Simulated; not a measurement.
## Electronic structure of C₂H₄···CH₃Cl (SMILES C=C.CCl) in real space

```
atom    x (Å)    y (Å)    z (Å)
   C   0.5519   0.3338  -1.9538
   C  -0.4852  -0.3610  -1.5133
   H   1.5170  -0.1308  -2.1261
   H   0.4780   1.3951  -2.1662
   H  -1.4508   0.1010  -1.3394
   H  -0.4139  -1.4217  -1.2991
   C   0.0828   0.1014   2.0881
  Cl  -1.3733  -0.9079   1.9856
   H   0.4220   0.3130   1.0764
   H   0.8433  -0.4454   2.6407
   H  -0.1718   1.0224   2.6073
```

Geometry: PBE0-D4/def2-TZVP.

Method: RKS PBE0-D4/def2-TZVPPD.

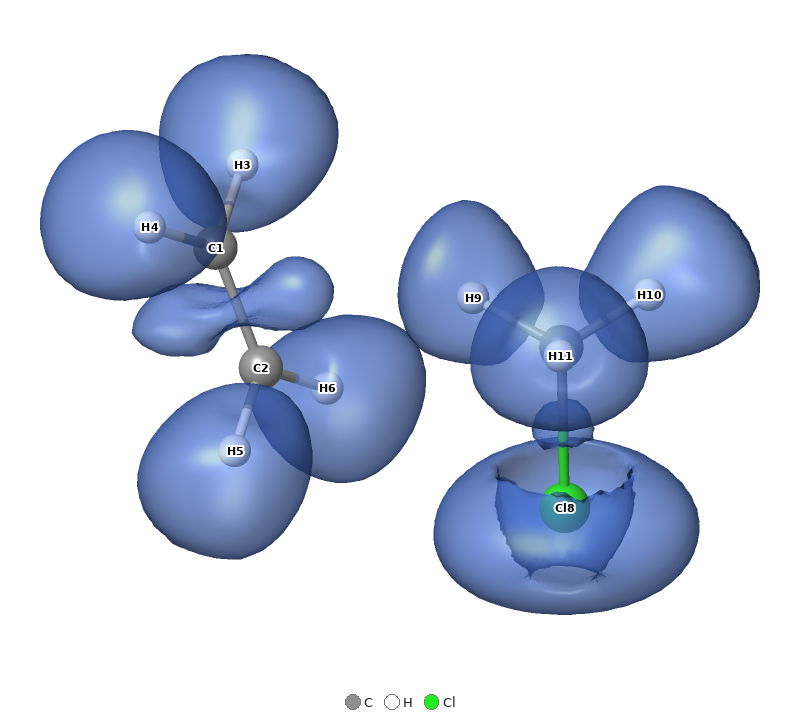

Figure 1. Isosurface of the electron localisation function at 0.8 (blue), seen at a tilt. Core shells and regions of very low density are left out.

### Where are the electrons localised?

The ELF exceeds this value in one region between bonded C–C atoms (shared pairs), one region between bonded C–Cl atoms (shared pairs), seven regions around hydrogen nuclei and one ring or bowl of non-bonding electrons around Cl.


C2···H9 (2.83 Å): the ELF dips to about 0 between them: a weak contact between the two molecules. C–C (1.32 Å): the ELF peaks at about 0.95 between the atoms: a multiple bond.

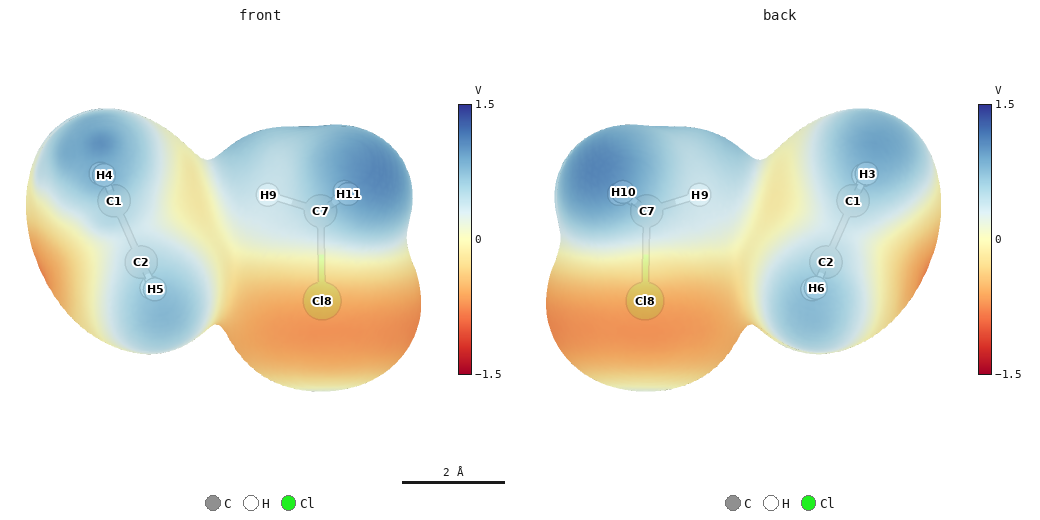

Figure 2. The molecular electrostatic potential painted on the density surface at 0.002 e/bohr³, seen from the front and from behind; the colour scale runs from red (negative) to blue (positive).

### Which sites attract a positive test charge, and which a negative one?

A positive charge is drawn to the negative regions and a negative charge to the positive ones. The most negative region (about −0.7 V) lies over C1, C2 and Cl8, the most positive (about +1.1 V) over H4, H10 and H11. Cl8 shows a σ-hole: about +0.2 V at the tip opposite its bond, against about −0.5 V on its flanks.

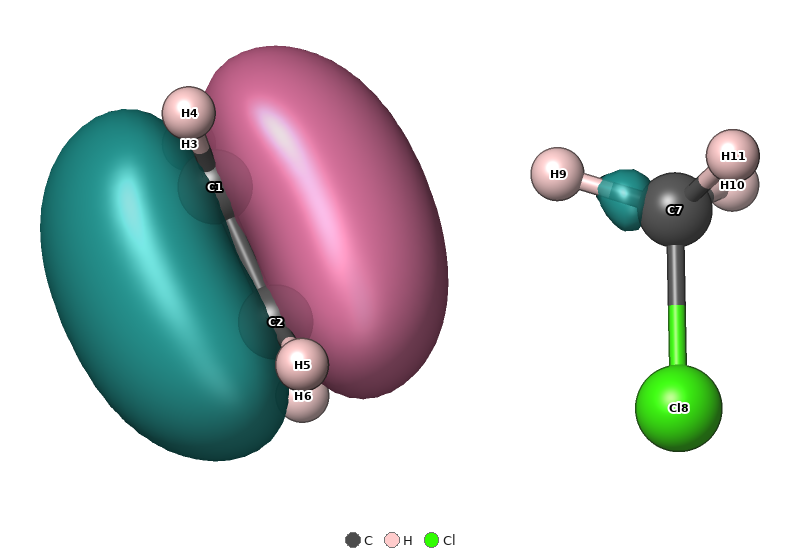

Figure 3. The HOMO at ±0.1 Å⁻³ᐟ² (teal and pink are the two phases), seen at a tilt.

### Where does this orbital lie, and at what energy?

It lies mainly on C1 (about 45 %) and C2 (about 40 %); π-bonding across C1–C2. Its energy is −7.99 eV.

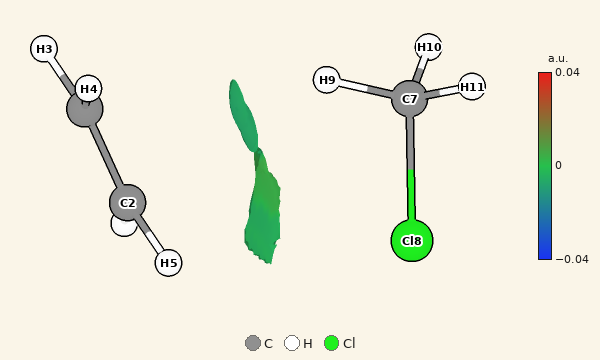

Figure 4. Non-covalent interaction (NCI) plot: the surface where the reduced density gradient is 0.5, for densities under 0.05 a.u., coloured by sign(λ₂)ρ; seen at a tilt.

### Identify the weak interactions.

- Between H9 and C7 on one side and C2 on the other: a weak contact (green)
- Between H9 on one side and C2 and C1 on the other: a weak contact (green)

Cost: the PBE0-D4/def2-TZVPPD run behind this (11 atoms in its input) needed 3.1 s of wall time on 4 threads of AMD EPYC 7R43. Command: `dft run in.yaml --threads 4 --pin off --events-out ev --progress --plain --max-ram 9574MiB`. The host was shared, and the program was a development build.
